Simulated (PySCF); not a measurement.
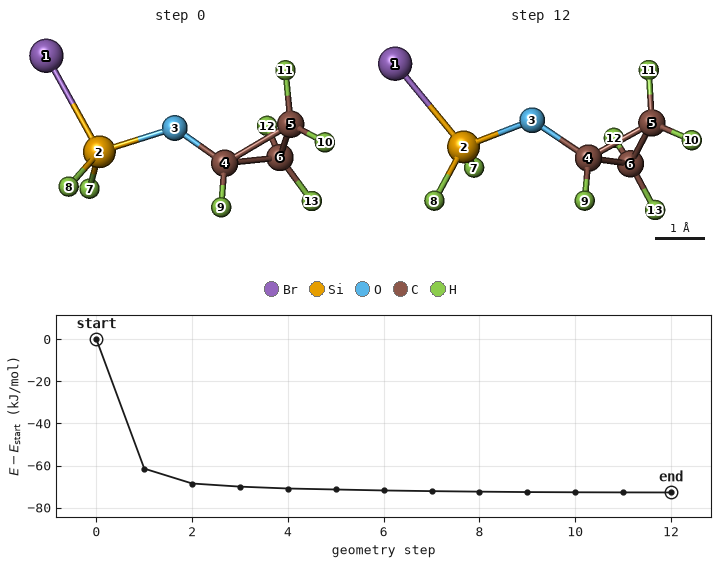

First and last geometry of a relaxation of C3H7BrOSi, with the history of the run. The picture is a ball-and-stick view, seen at a tilt.

The start comes from GFN2-xTB. Its atoms were then displaced at random by about 0.03 Å.

The calculation used PySCF 2.14.0, density-fitted response routines, PBE0-D3(BJ)/def2-SVP geometry optimisation, gas phase. 

### What do the curves and the structures tell?

It converged. H7 moves most after the best rigid fit: 0.71 Å. By element the largest moves are H 0.71 Å, Br 0.35 Å, O 0.35 Å, C 0.30 Å, Si 0.17 Å. Among the contacts that change: O3–C4 1.257 → 1.393 Å, C4–C5 1.598 → 1.488 Å, Br1–Si2 2.271 → 2.210 Å, C6–H13 1.127 → 1.093 Å. Among the angles between lasting bonds that change: C5–C4–H9 112.4° → 117.9°, Si2–O3–C4 127.5° → 122.4°, C4–C6–C5 64.3° → 59.3°. Among other motions, torsion angles change about O3–C4 by about 30°. Over 12 geometry steps the energy falls by 72.8 kJ/mol.

Time and hardware: the PBE0-D3(BJ)/def2-SVP geometry optimisation behind this (13 atoms in its input) took 2.3 min (wall time) on one thread of Arm Neoverse V1, with a peak memory of 0.53 GiB. The host was shared with other jobs.
